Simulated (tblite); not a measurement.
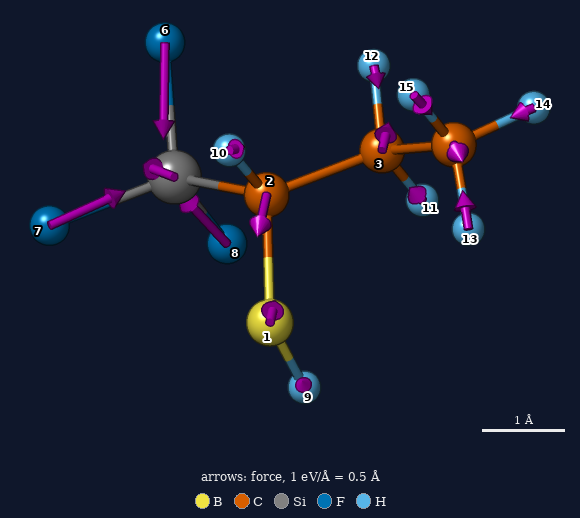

Starting geometry of C3H7BF3Si (multiplicity 2) with the computed forces as purple arrows. A ball-and-stick model, seen at a tilt.

Computed with GFN2-xTB geometry optimisation, gas phase (tblite 0.8.0). 

> Is this structure relaxed? If not, where do the atoms go?

It isn't relaxed: the largest force vector, on an F atom, is 2.41 eV/Å. The final displacements follow the starting forces only in part (cosine between the two patterns 0.35). The energy falls by 63.3 kJ/mol in 86 geometry steps. The atom that moves furthest after the best rigid fit is an H atom (0.41 Å). Largest moves by element: H 0.41 Å, F 0.32 Å, B 0.19 Å, C 0.09 Å, Si 0.03 Å. Near-neighbour distances that change, for instance: F–Si 1.693 → 1.592 Å, B–C 1.610 → 1.545 Å, C–H 1.117 → 1.093 Å, C–Si 1.869 → 1.891 Å. Bond angles that change, for instance: C–B–H 120.4° → 127.6°, B–C–Si 108.4° → 101.5°, B–C–C 111.2° → 117.2°. Among other motions, groups turn about B–C by about 40°.

The GFN2-xTB geometry optimisation behind this (15 atoms in its input) took 0.44 s (wall time) on one thread of Arm Neoverse V2, with a peak memory of 0.18 GiB. The host was shared with other jobs, which can slow a run.
